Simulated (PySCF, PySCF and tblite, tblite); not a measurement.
# C₆H₁₁Br: conformers and averaged spectra, part 2 of 2

PySCF and tblite. Atoms count from 0. The steps go on from the part before.

### 9 Couplings, conformer 1: B3LYP/pcSseg-1+pcJ-1

Job settings and geometry (Å):

```
{"job": {"xc": "B3LYP", "basis": {"default": "pcSseg-1", "H": "pcJ-1"}, "nuclei": ["H", "F", "P", "Si", "B"], "kind": "j"}, "charge": 0, "multiplicity": 1}
Br    -1.302027    -2.954352     0.526213
C     -0.537072    -1.290910    -0.176868
C      0.876336    -1.101744     0.345142
C      1.470673     0.200262    -0.191003
C      0.584114     1.396767     0.135998
C     -0.836874     1.184490    -0.374309
C     -1.436786    -0.115219     0.161242
H     -0.518025    -1.449343    -1.266105
H      0.844475    -1.072821     1.448042
H      1.500877    -1.964127     0.066706
H      2.483115     0.340944     0.220185
H      1.589901     0.122709    -1.286842
H      1.011240     2.319151    -0.289373
H      0.558606     1.540923     1.231232
H     -1.482720     2.032130    -0.094551
H     -0.827658     1.154078    -1.478845
H     -2.445331    -0.281339    -0.246880
H     -1.541605    -0.055280     1.258360
```

Standard output:

```text
coarse grid: 65608 points
cycle   1  E = -2809.1288944206  dE = -6.043e-01  |g| = 8.171e-01  |ddm| = 3.361e+00
cycle   2  E = -2809.1081030084  dE =  2.079e-02  |g| = 6.356e-01  |ddm| = 8.080e-01
cycle   3  E = -2809.1740539967  dE = -6.595e-02  |g| = 2.162e-01  |ddm| = 6.579e-01
cycle   4  E = -2809.1854776161  dE = -1.142e-02  |g| = 4.250e-02  |ddm| = 2.547e-01
cycle   5  E = -2809.1858338058  dE = -3.562e-04  |g| = 2.004e-02  |ddm| = 5.818e-02
cycle   6  E = -2809.1859285044  dE = -9.470e-05  |g| = 1.525e-03  |ddm| = 1.760e-02
cycle   7  E = -2809.1859287591  dE = -2.547e-07  |g| = 7.628e-04  |ddm| = 1.756e-03
final grid: 139416 points
cycle   8  E = -2809.1859277296  dE = -5.000e-08  |g| = 9.203e-04  |ddm| = 2.748e-03
cycle   9  E = -2809.1859276355  dE =  9.419e-08  |g| = 1.135e-03  |ddm| = 1.624e-03
cycle  10  E = -2809.1859279075  dE = -2.720e-07  |g| = 9.361e-05  |ddm| = 9.038e-04
cycle  11  E = -2809.1859279096  dE = -2.148e-09  |g| = 1.439e-05  |ddm| = 9.307e-05
cycle  12  E = -2809.1859279096  dE = -4.002e-11  |g| = 6.500e-06  |ddm| = 2.647e-05
converged SCF energy = -2809.1859279096

Indirect spin-spin couplings (Hz)
  i      j    bonds     total        FC       PSO       DSO        SD
  7 H    8 H    3     13.318    13.402     2.083    -2.166         -
  7 H    9 H    3      5.124     4.620    -0.115     0.619         -
  7 H   10 H    4     -0.389    -0.395     1.179    -1.173         -
  7 H   11 H    4      0.251    -0.290    -1.331     1.872         -
  7 H   14 H    4     -0.389    -0.395     1.179    -1.173         -
  7 H   15 H    4      0.251    -0.289    -1.330     1.870         -
  7 H   16 H    3      5.121     4.617    -0.115     0.619         -
  7 H   17 H    3     13.317    13.400     2.082    -2.166         -
  8 H    9 H    2    -14.180   -14.681     1.690    -1.189         -
  8 H   10 H    3      4.559     4.412     0.051     0.096         -
  8 H   11 H    3     14.724    14.913     2.171    -2.360         -
  8 H   12 H    4     -0.408    -0.317     1.205    -1.296         -
  8 H   16 H    4     -0.438    -0.329     1.198    -1.307         -
  8 H   17 H    4      0.207    -0.376    -1.427     2.010         -
  9 H   10 H    3      3.800     3.688     0.173    -0.061         -
  9 H   11 H    3      4.140     3.967     0.032     0.142         -
  9 H   12 H    4      1.360     1.463     1.428    -1.531         -
  9 H   13 H    4     -0.439    -0.359     1.200    -1.281         -
  9 H   14 H    5      0.186     0.378     1.431    -1.623         -
  9 H   16 H    4      1.939     2.200     1.456    -1.717         -
  9 H   17 H    4     -0.438    -0.329     1.198    -1.307         -
 10 H   11 H    2    -15.249   -15.322     1.844    -1.770         -
 10 H   12 H    3      3.156     3.210     0.262    -0.316         -
 10 H   13 H    3      4.231     4.224     0.095    -0.087         -
 10 H   14 H    4      2.202     2.372     1.463    -1.633         -
 10 H   15 H    4     -0.490    -0.322     1.238    -1.406         -
 10 H   16 H    5      0.185     0.377     1.431    -1.623         -
 11 H   12 H    3      4.229     4.226     0.098    -0.095         -
 11 H   13 H    3     14.377    14.694     2.225    -2.543         -
 11 H   14 H    4     -0.489    -0.322     1.238    -1.406         -
 12 H   13 H    2    -14.912   -14.953     1.867    -1.827         -
 12 H   14 H    3      3.150     3.204     0.263    -0.317         -
 12 H   15 H    3      4.232     4.229     0.098    -0.095         -
 12 H   16 H    4      1.358     1.461     1.428    -1.531         -
 12 H   17 H    4     -0.409    -0.319     1.205    -1.296         -
 13 H   14 H    3      4.235     4.228     0.094    -0.087         -
 13 H   15 H    3     14.373    14.691     2.225    -2.543         -
 13 H   16 H    4     -0.440    -0.360     1.201    -1.281         -
 14 H   15 H    2    -15.253   -15.327     1.844    -1.770         -
 14 H   16 H    3      3.798     3.686     0.173    -0.061         -
 14 H   17 H    3      4.565     4.418     0.051     0.096         -
 15 H   16 H    3      4.139     3.965     0.032     0.142         -
 15 H   17 H    3     14.725    14.914     2.171    -2.360         -
 16 H   17 H    2    -14.174   -14.674     1.690    -1.189         -
```

Wall time 65 s (1 thread of Arm Neoverse V2, shared host); peak memory 1.3 GiB.

This run: HOMO -7.38 eV, LUMO -0.04 eV; dipole 2.38 D.

### 10 Couplings, conformer 2: B3LYP/pcSseg-1+pcJ-1

Job settings and geometry (Å):

```
{"job": {"xc": "B3LYP", "basis": {"default": "pcSseg-1", "H": "pcJ-1"}, "nuclei": ["H", "F", "P", "Si", "B"], "kind": "j"}, "charge": 0, "multiplicity": 1}
Br    -2.246374     0.886139    -1.294458
C     -1.386105     0.265404     0.373941
C     -0.272803     1.221916     0.771344
C      0.937270     1.132314    -0.151140
C      1.439623    -0.303014    -0.274639
C      0.327471    -1.247250    -0.721270
C     -0.882387    -1.158933     0.201506
H     -2.209570     0.302731     1.098932
H     -0.658820     2.251071     0.825525
H      0.027972     0.941929     1.798695
H      0.654671     1.510764    -1.148216
H      1.736930     1.792597     0.220479
H      1.830037    -0.637916     0.704225
H      2.286452    -0.351586    -0.977858
H      0.013571    -0.988382    -1.746811
H      0.692043    -2.286178    -0.757002
H     -0.600275    -1.514653     1.210611
H     -1.698467    -1.810638    -0.145519
```

Standard output:

```text
coarse grid: 65608 points
cycle   1  E = -2809.1261353492  dE = -6.060e-01  |g| = 8.196e-01  |ddm| = 3.317e+00
cycle   2  E = -2809.1059193435  dE =  2.022e-02  |g| = 6.350e-01  |ddm| = 8.449e-01
cycle   3  E = -2809.1741793445  dE = -6.826e-02  |g| = 2.104e-01  |ddm| = 6.528e-01
cycle   4  E = -2809.1849125831  dE = -1.073e-02  |g| = 3.965e-02  |ddm| = 2.302e-01
cycle   5  E = -2809.1851838163  dE = -2.712e-04  |g| = 1.877e-02  |ddm| = 5.207e-02
cycle   6  E = -2809.1852701342  dE = -8.632e-05  |g| = 1.991e-03  |ddm| = 1.708e-02
cycle   7  E = -2809.1852706999  dE = -5.657e-07  |g| = 6.513e-04  |ddm| = 2.496e-03
final grid: 139416 points
cycle   8  E = -2809.1853454893  dE = -1.378e-07  |g| = 7.876e-04  |ddm| = 3.685e-03
cycle   9  E = -2809.1853454293  dE =  5.998e-08  |g| = 9.828e-04  |ddm| = 1.728e-03
cycle  10  E = -2809.1853455976  dE = -1.683e-07  |g| = 8.872e-05  |ddm| = 9.352e-04
cycle  11  E = -2809.1853455995  dE = -1.899e-09  |g| = 1.797e-05  |ddm| = 9.088e-05
cycle  12  E = -2809.1853455996  dE = -7.367e-11  |g| = 6.219e-06  |ddm| = 2.624e-05
converged SCF energy = -2809.1853455996

Indirect spin-spin couplings (Hz)
  i      j    bonds     total        FC       PSO       DSO        SD
  7 H    8 H    3      3.908     3.452     0.040     0.416         -
  7 H    9 H    3      4.009     3.571    -0.154     0.592         -
  7 H   10 H    4     -0.897    -0.639     1.250    -1.508         -
  7 H   11 H    4      0.935     1.028     1.399    -1.492         -
  7 H   12 H    5      0.162     0.180     0.779    -0.796         -
  7 H   13 H    5      0.511     0.730     1.421    -1.639         -
  7 H   14 H    4     -0.896    -0.639     1.250    -1.507         -
  7 H   15 H    4      0.938     1.031     1.400    -1.492         -
  7 H   16 H    3      4.000     3.562    -0.153     0.591         -
  7 H   17 H    3      3.913     3.457     0.040     0.416         -
  8 H    9 H    2    -15.699   -16.028     1.738    -1.409         -
  8 H   10 H    3      4.326     3.967    -0.066     0.426         -
  8 H   11 H    3      3.531     3.374     0.168    -0.010         -
  8 H   12 H    4     -0.442    -0.366     1.201    -1.276         -
  8 H   13 H    4      1.602     1.708     1.429    -1.536         -
  8 H   15 H    5      0.382     0.609     1.444    -1.671         -
  8 H   17 H    4      2.154     2.429     1.457    -1.732         -
  9 H   10 H    3     14.183    14.334     2.149    -2.300         -
  9 H   11 H    3      4.450     4.359     0.047     0.044         -
  9 H   13 H    4     -0.454    -0.321     1.220    -1.353         -
  9 H   16 H    4      0.607     0.247    -1.325     1.685         -
 10 H   11 H    2    -15.002   -15.278     1.782    -1.505         -
 10 H   12 H    3     14.743    14.936     2.170    -2.363         -
 10 H   13 H    3      4.462     4.288     0.019     0.155         -
 10 H   14 H    4      0.216    -0.330    -1.357     1.903         -
 10 H   15 H    4     -0.470    -0.395     1.200    -1.275         -
 11 H   12 H    3      4.321     4.282     0.067    -0.028         -
 11 H   13 H    3      3.341     3.346     0.237    -0.242         -
 11 H   14 H    4     -0.470    -0.394     1.200    -1.276         -
 11 H   15 H    4      1.394     1.542     1.445    -1.594         -
 11 H   17 H    5      0.383     0.610     1.444    -1.671         -
 12 H   13 H    2    -14.816   -14.895     1.837    -1.758         -
 12 H   14 H    3     14.733    14.926     2.170    -2.363         -
 12 H   15 H    3      4.320     4.280     0.066    -0.026         -
 12 H   17 H    4     -0.439    -0.364     1.200    -1.276         -
 13 H   14 H    3      4.454     4.281     0.020     0.153         -
 13 H   15 H    3      3.347     3.351     0.236    -0.240         -
 13 H   16 H    4     -0.450    -0.317     1.220    -1.353         -
 13 H   17 H    4      1.603     1.709     1.430    -1.536         -
 14 H   15 H    2    -14.994   -15.270     1.782    -1.506         -
 14 H   16 H    3     14.180    14.331     2.149    -2.300         -
 14 H   17 H    3      4.311     3.953    -0.064     0.423         -
 15 H   16 H    3      4.437     4.347     0.049     0.042         -
 15 H   17 H    3      3.541     3.384     0.167    -0.010         -
 16 H   17 H    2    -15.701   -16.028     1.738    -1.410         -
```

Run time: 65 s. Hardware: 1 thread of Arm Neoverse V2, shared host; peak memory 1.4 GiB.

This run: HOMO -7.33 eV, LUMO 0.01 eV; dipole 2.10 D.

### 11 Averages: properties at WP04/pcSseg-1 in chloroform

Job settings and geometry (Å):

```
{"job": {"study": "conf", "smiles": "BrC1CCCCC1", "search": {"seed": 2213, "n_embed": 90, "ff_keep": 14, "window": 3.0, "nmax": 8, "temps": [220, 260, 298.15, 340, 380], "t_ref": 298.15, "order": 0.001, "geom": true}, "level": {"nmr": {"xc": "WP04", "basis": "pcSseg-1", "solvent": "chloroform"}, "sp": {"xc": "B3LYP", "basis": "def2-TZVP", "solvent": "chloroform"}, "j": {"xc": "B3LYP", "basis": {"default": "pcSseg-1", "H": "pcJ-1"}, "nuclei": ["H", "F", "P", "Si", "B"], "top": 4}}, "kind": "conf"}, "charge": 0, "multiplicity": 1}
Br    -1.302027    -2.954352     0.526213
C     -0.537072    -1.290910    -0.176868
C      0.876336    -1.101744     0.345142
C      1.470673     0.200262    -0.191003
C      0.584114     1.396767     0.135998
C     -0.836874     1.184490    -0.374309
C     -1.436786    -0.115219     0.161242
H     -0.518025    -1.449343    -1.266105
H      0.844475    -1.072821     1.448042
H      1.500877    -1.964127     0.066706
H      2.483115     0.340944     0.220185
H      1.589901     0.122709    -1.286842
H      1.011240     2.319151    -0.289373
H      0.558606     1.540923     1.231232
H     -1.482720     2.032130    -0.094551
H     -0.827658     1.154078    -1.478845
H     -2.445331    -0.281339    -0.246880
H     -1.541605    -0.055280     1.258360
```

Standard output:

```text
conformer  sym    E(xTB)   E(DFT)   G(298.15 K)  weight  dipole/D
    1     Cs      0.000    0.000    0.000   0.7188    3.199
    2     Cs      0.336    0.356    0.556   0.2812    2.937

mean shielding (ppm) by class
class atoms           220 K      260 K   298.15 K      340 K      380 K
  0 Br 0           2074.712   2076.865   2078.384   2079.654     2080.6
  1 C  1            103.287    103.235    103.198    103.166    103.143
  2 C  2,6          131.682    131.751    131.799     131.84     131.87
  3 C  3,5          142.731     142.87    142.968     143.05    143.112
  4 C  4              143.9    143.883    143.872    143.862    143.854
  5 H  7             27.631     27.617     27.607     27.599     27.593
  6 H  8,17           29.95     29.944      29.94     29.937     29.934
  7 H  9,16          29.682     29.688     29.692     29.696     29.698
  8 H  10,14         29.925     29.921     29.918     29.916     29.914
  9 H  11,15         30.281     30.279     30.278     30.277     30.276
 10 H  12            30.233     30.238     30.242     30.245     30.247
 11 H  13            30.332     30.324     30.318     30.313      30.31
```

The search (ETKDG and KDG, MMFF94s, GFN2-xTB) embedded 90 structures, kept 5 distinct ones after the force field and 2 after xTB; 2 were carried on (window 3.0 kcal/mol at the search's own energies). Energies: B3LYP/def2-TZVP in chloroform with D3(BJ).

The conformers at 298 K:

| no. | group | mirror pair | ΔE xTB | ΔE DFT | ΔG | weight (%) | μ (D) | A, B, C (GHz) |
| --- | --- | --- | --- | --- | --- | --- | --- | --- |
| 1 | Cs | no | 0.00 | 0.00 | 0.00 | 71.9 | 3.20 | 4.31, 0.90, 0.78 |
| 2 | Cs | no | 0.34 | 0.36 | 0.56 | 28.1 | 2.94 | 3.09, 1.17, 1.07 |

Energies in kcal/mol. ΔG holds xTB vibrations and rotation, symmetry numbers and mirror pairs.

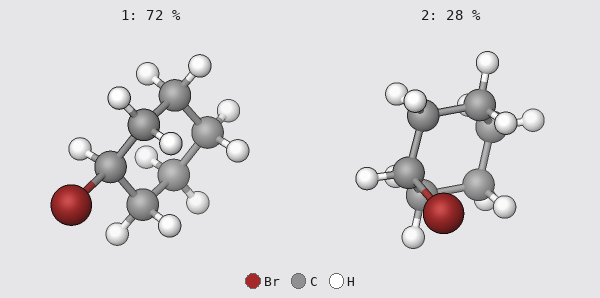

The conformers with their weights.

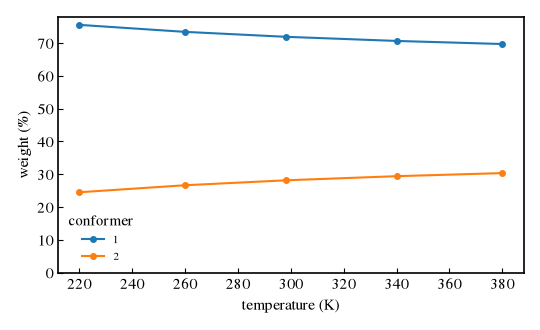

Weights against temperature.

How the weights hang on the way they are made:

| scheme | 1 | 2 | mean μ (D) |
| --- | --- | --- | --- |
| DFT free energy | 72 | 28 | 3.12 |
| DFT energy, symmetry counted | 65 | 35 | 3.11 |
| DFT energy alone | 65 | 35 | 3.11 |
| xTB energy, symmetry counted | 64 | 36 | 3.10 |
| xTB free energy | 71 | 29 | 3.12 |
| lowest conformer only | 100 | 0 | 3.20 |
| equal weights | 50 | 50 | 3.07 |

Shifts against references run at the same level ($^{13}$C TMS 173.1, $^{1}$H TMS 31.55 ppm of shielding), by class of atoms, at 298 K:

| atoms | environment | no. 1 | no. 2 | average |
| --- | --- | --- | --- | --- |
| C1 | sp3 CH bonded to Br | 69.2 | 71.7 | 69.9 |
| C2, C6 | sp3 CH2 in a ring | 42.2 | 39.0 | 41.3 |
| C3, C5 | sp3 CH2 in a ring | 32.0 | 25.5 | 30.1 |
| C4 | sp3 CH2 in a ring | 29.0 | 29.8 | 29.2 |
| H7 | hydrogen on an sp3 CH bonded to Br | 3.76 | 4.41 | 3.94 |
| H9, H16 | hydrogen on an sp3 CH2 in a ring | 1.93 | 1.66 | 1.86 |
| H10, H14 | hydrogen on an sp3 CH2 in a ring | 1.58 | 1.77 | 1.63 |
| H8, H17 | hydrogen on an sp3 CH2 in a ring | 1.53 | 1.80 | 1.61 |
| H12 | hydrogen on an sp3 CH2 in a ring | 1.37 | 1.14 | 1.31 |
| H11, H15 | hydrogen on an sp3 CH2 in a ring | 1.25 | 1.32 | 1.27 |
| H13 | hydrogen on an sp3 CH2 in a ring | 1.12 | 1.51 | 1.23 |
| Br0 | bromine bonded to C | 2050 (σ) | 2151 (σ) | 2078 (σ) |

Couplings (Hz, B3LYP/pcSseg-1+pcJ-1; one pair named for each class, the eight largest averages at most for each number of bonds), from conformers that hold 100 % of the weight:

| pair | bonds | no. 1 | no. 2 | average |
| --- | --- | --- | --- | --- |
| H10–H11 | 2 | -15.2 | -15.0 | -15.2 |
| H12–H13 | 2 | -14.9 | -14.8 | -14.9 |
| H8–H9 | 2 | -14.2 | -15.7 | -14.6 |
| H8–H11 | 3 | 14.7 | 3.5 | 11.6 |
| H11–H13 | 3 | 14.4 | 3.3 | 11.3 |
| H7–H8 | 3 | 13.3 | 3.9 | 10.7 |
| H9–H10 | 3 | 3.8 | 14.2 | 6.7 |
| H10–H12 | 3 | 3.1 | 14.7 | 6.4 |
| H7–H9 | 3 | 5.1 | 4.0 | 4.8 |
| H8–H10 | 3 | 4.6 | 4.3 | 4.5 |
| H10–H13 | 3 | 4.2 | 4.5 | 4.3 |
| H10–H14 | 4 | 2.2 | 0.2 | 1.6 |
| H9–H16 | 4 | 1.9 | 0.6 | 1.6 |
| H9–H12 | 4 | 1.4 | 0.0 | 1.0 |
| H8–H17 | 4 | 0.2 | 2.1 | 0.8 |
| H7–H10 | 4 | -0.4 | -0.9 | -0.5 |

Effective distances for nuclear Overhauser effects, ⟨r⁻⁶⟩^(−1/6) as a mean over all pairs of two classes, so longer than the nearest pair where a class holds remote atoms (Å): H12···H13 1.77; H8···H9 1.98; H10···H11 1.98; H7···H9 2.46; H10···H13 2.48; H11···H12 2.48; H10···H12 2.61; H7···H11 2.77.

### 12 Summary of results

This closing draws on all 2 parts.

```
                                              quantity                                                value
                                            conformers  2; the first in weight is no. 1 (Cs), 72 % at 298 K
                               root-mean-square dipole                                               3.13 D
averaged $^{13}$C shifts (WP04/pcSseg-1 in chloroform)                           69.9, 41.3, 30.1, 29.2 ppm
 averaged $^{1}$H shifts (WP04/pcSseg-1 in chloroform)         3.94, 1.86, 1.63, 1.61, 1.31, 1.27, 1.23 ppm
```

**Reading.** Conformer 1 leads with 72 % at 298 K, and its share goes from 76 % at 220 K to 70 % at 380 K. Among conformers over 5 %, H7 differs by 0.66 ppm, while the average moves by 0.04 ppm from 220 to 380 K. Spin-orbit coupling is left out, which matters for shifts of atoms bonded to Br. Among vicinal couplings, H10–H12 differs most between the conformers listed (3.1 for no. 1, 14.7 for no. 2; average 6.4 Hz). Spin-orbit coupling is left out, which matters at and beside the heavy atoms.
